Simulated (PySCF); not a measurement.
The calculation's input:

```
{"job": {"kind": "nmr", "xc": "PBE0", "basis": "pcSseg-1", "pop": false}, "charge": 0, "multiplicity": 1}
C      2.890860     0.489895     0.026124
C      1.553352     0.140106    -0.614512
C      0.514397    -0.265502     0.429256
C     -0.832393    -0.583714    -0.199019
C     -1.977147    -0.896642     0.787926
N     -2.671236     0.243423     0.269591
C     -1.664832     0.626045    -0.674831
H      2.776781     1.321932     0.717607
H      3.283383    -0.361377     0.578321
H      3.617584     0.771555    -0.732347
H      1.692705    -0.680946    -1.321571
H      1.182197     0.999714    -1.176331
H      0.390492     0.543255     1.152863
H      0.869914    -1.146169     0.970844
H     -0.713732    -1.347211    -0.968912
H     -1.694301    -0.825242     1.848444
H     -2.479510    -1.861396     0.627606
H     -3.561274     0.636963     0.489899
H     -1.977031     0.591315    -1.728376
H     -1.200208     1.603999    -0.482579
```

Run with:

```sh
OMP_NUM_THREADS=1 python ens_run.py task.json out
```

Geometry: GFN2-xTB.

Method: PBE0/pcSseg-1, SCF density, gas phase, non-relativistic (PySCF).

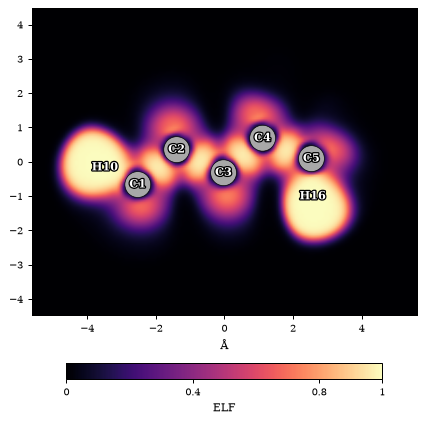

C6H13N (SMILES CCCC1CNC1). ELF on the plane of atoms C4, C5 and H16. Grey discs cover the atomic cores.

**What does the map show?**

Atoms in the plane: C and H.
C–C (1.52 Å): the ELF peaks at about 0.95 between the atoms, as expected for localised, covalent bonding.
C–H (1.09 Å): the ELF climbs to about 1 towards the hydrogen, as it does in any bond to H; an ordinary covalent bond to hydrogen.

Time and hardware: the PBE0/pcSseg-1 NMR shielding run behind this (20 atoms in its input) needed 30 s (wall time) on one thread of Arm Neoverse V1, with a peak memory of 0.9 GiB. The host was shared with other jobs.
